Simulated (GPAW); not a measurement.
# V2NO2 MXene monolayer: simulated STM images, part 2 of 2

What would a tunnelling microscope show on V2NO2 MXene monolayer?

GPAW 26.7.0; GPAW, PAW setups; layer in a repeated cell with vacuum, relaxation of atoms and in-plane cell (the session's first sound run).

So far. Step 2 (Relaxation): The relaxation lowered the energy of the cell by 0.245 eV (energies extrapolated to zero smearing; the optimiser's log prints free energies). The largest force left on a free atom is 0.020 eV/Å.

## Step 3: Plane waves, PBE (continued)

Level of this step: GPAW, PAW setups; slab in vacuum (GPAW).

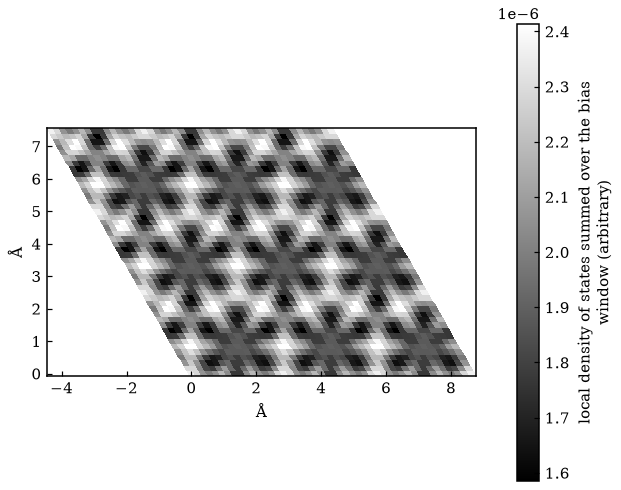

Local density of states summed over the bias window over a1 and a2. Sample bias 2 V, constant height 4.0 Å over the top atom. The cell is repeated, with its origin at the lower left corner.

Site moment by atom:

```csv
atom,site moment (μB)
O1,-0.003
V2,0.221
N3,-0.002
V4,0.221
O5,-0.003
```

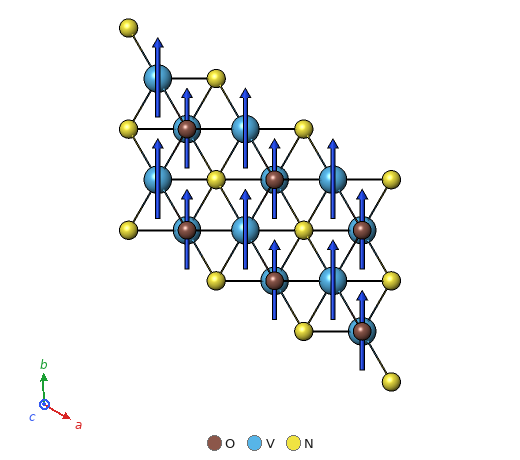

Site moment as arrows, the longest 0.221 μB. Up and down stand for the sign. Arrows give size and sign along the axis of quantisation, drawn up and down the page. 3×2×1 cells are drawn. Some periodic images of atoms are drawn too.

Force by atom:

| atom | x (eV/Å) | y (eV/Å) | z (eV/Å) | size |
| --- | --- | --- | --- | --- |
| O1 | 0.0000 | 0.0000 | -0.0675 | 0.0675 |
| V2 | 0.0000 | 0.0000 | -0.0811 | 0.0811 |
| N3 | 0.0000 | 0.0000 | 0.0000 | 0.0000 |
| V4 | 0.0000 | 0.0000 | 0.0811 | 0.0811 |
| O5 | 0.0000 | 0.0000 | 0.0675 | 0.0675 |

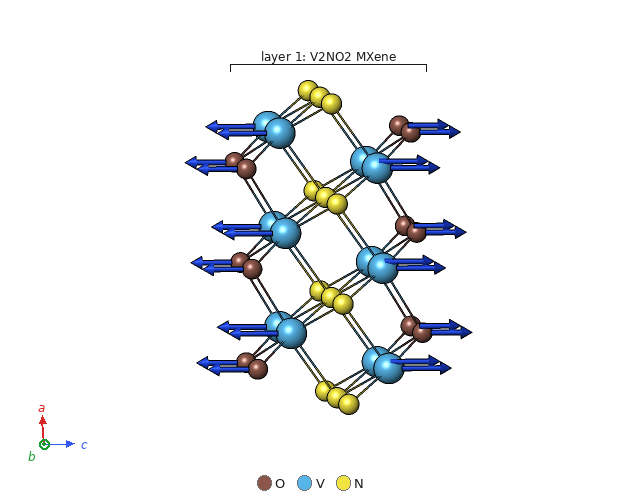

Force as arrows, the longest 0.0811 eV/Å. 3×2×1 cells are drawn. Some periodic images of atoms are drawn too.

The potential is flat to 9.9e-4 eV/Å where it is read, so the vacuum is wide enough.

## Step 4: A changed run

One more run, with changed settings.

File run.py:

```python
import json
import numpy as np
from ase import Atoms
from gpaw import GPAW

slab = Atoms(
    ['O', 'V', 'N', 'V', 'O'],
    positions=[
        [-0.00000, 1.65970, 8.00000],
        [1.43735, 0.82985, 9.01416],
        [-0.00000, -0.00000, 10.19916],
        [-0.00000, 1.65970, 11.38414],
        [1.43735, 0.82985, 12.39831]],
    cell=[[2.87468, -0.0, 0.0], [-1.43735, 2.48955, 0.0], [0.0, 0.0, 20.3983]],
    pbc=[True, True, False],
    magmoms=[0.0, 2.0, 0.0, 2.0, 0.0])

slab.calc = GPAW(mode='fd', h=0.4, xc='PBE', kpts={'size': (12, 12, 1), 'gamma': True},
                 occupations={'name': 'fermi-dirac', 'width': 0.05}, nbands='160%',
                 convergence={'density': 1e-05}, maxiter=100,
                 poissonsolver={'dipolelayer': 'xy'},
                 symmetry={'tolerance': 1e-3}, txt='slab.txt')
result = {}
energy = slab.get_potential_energy()
fermi = slab.calc.get_fermi_level()
v = slab.calc.get_electrostatic_potential().mean((0, 1)) - fermi
n = slab.calc.get_pseudo_density().mean((0, 1))
L = slab.cell[2, 2]
z = np.arange(len(v)) * L / len(v)
low, high = slab.positions[:, 2].min(), slab.positions[:, 2].max()
below, above = np.interp([low - 5.8, high + 5.8], z, v)
slopes = [np.interp(x, z, np.gradient(v, z)) for x in (low - 5.8, high + 5.8)]
eps = np.array([[slab.calc.get_eigenvalues(k, s) for k in range(len(slab.calc.get_ibz_k_points()))]
                for s in range(slab.calc.get_number_of_spins())]) - fermi
top, bottom = eps[eps < 0].max(), eps[eps > 0].min()
dipole = slab.get_dipole_moment()[2]
print(f'energy {energy:.4f} eV, Fermi level {fermi:.4f} eV, dipole {dipole:.5f} e A')
print(f'potential 5.8 A off the faces, from the Fermi level: lower {below:.4f} eV, upper {above:.4f} eV')
print(f'slope of the potential there: lower {slopes[0]:.5f}, upper {slopes[1]:.5f} eV/A')
print(f'nearest levels on the mesh: {top:.4f} and {bottom:.4f} eV')
print('magnetic moment', round(slab.get_magnetic_moment(), 3))
result.update(energy=energy, fermi=fermi, dipole=dipole, below=below, above=above, slopes=slopes, edges=[top, bottom],
              z=z.tolist(), v=v.tolist(), n=n.tolist(), positions=slab.positions.tolist(),
              forces=slab.get_forces(apply_constraint=False).tolist(), moments=slab.get_magnetic_moments().tolist())
json.dump(result, open('result.json', 'w'))
```

The run is started by

```console
OMP_NUM_THREADS=1 OPENBLAS_NUM_THREADS=1 python run.py
```

The log of the run:

```text
energy -158.4853 eV, Fermi level -7.8404 eV, dipole 0.00011 e A
potential 5.8 A off the faces, from the Fermi level: lower 7.8427 eV, upper 7.8380 eV
slope of the potential there: lower -0.00000, upper 0.00000 eV/A
nearest levels on the mesh: -0.0434 and 0.0220 eV
magnetic moment -0.0
```

Elapsed: 9.4 min, on 1 thread of Arm Neoverse N1, shared host; peak memory 0.22 GiB.

The run finished. A setting was moved off its sound value on purpose, so it serves as a test and not as the result.

The fault put into the input: a grid far too coarse (mode = "fd" and h = 0.4).

The two runs compared:

| quantity | this run | sound run | difference |
| --- | --- | --- | --- |
| upper work function (eV) | 7.8380 | 6.3288 | 1.51 |
| lower work function (eV) | 7.8427 | 6.3315 | 1.51 |
| sum of the site moments (μB) | -8.054e-4 | 0.43496 | -0.436 |

The two runs differ clearly in the sum of the site moments: -8.1e-4 μB against 0.435 μB.

## Step 5: Results

| Quantity | Value |
| --- | --- |
| work function, both faces | 6.33 eV |
| dipole along the normal | 3.4e-5 e Å, near the numerical noise |
| corrugation at -1.5 V | 0.406 Å as printed, 0.061 Å or less without short-wave noise |
| corrugation at 2 V | 0.145 Å as printed, 0.083 Å or less without short-wave noise |

What this shows: At -1.5 V and 2 V GPAW's map carries short-wave noise, which can't be real at this height: without waves under 1.5 Å it spans 0.061 Å against 0.41 Å printed and 0.083 Å against 0.15 Å printed. The reading below uses the filtered value, which may still be too high. The corrugation at constant current is largest at 2 V, where the tip height varies by 0.083 Å over the cell. Negative sample bias images filled states, positive bias empty ones. The images are of Tersoff-Hamann type: an s-wave tip, no tip-sample forces, heights closer than in a microscope. One magnetic start was tried; another order may lie lower. The layer's cell and atoms come from the relaxation; spin-orbit coupling and temperature are left out.

[Logs are printed without paths, hosts, clocks, repeated set-up lines and the standing remarks that a program may print on its own settings, such as how far it seeks lower states.]

[Hosts, paths, dates, database ids (printed as entryN), source tags and the programs' standing remarks are cut or masked in the printed files.]
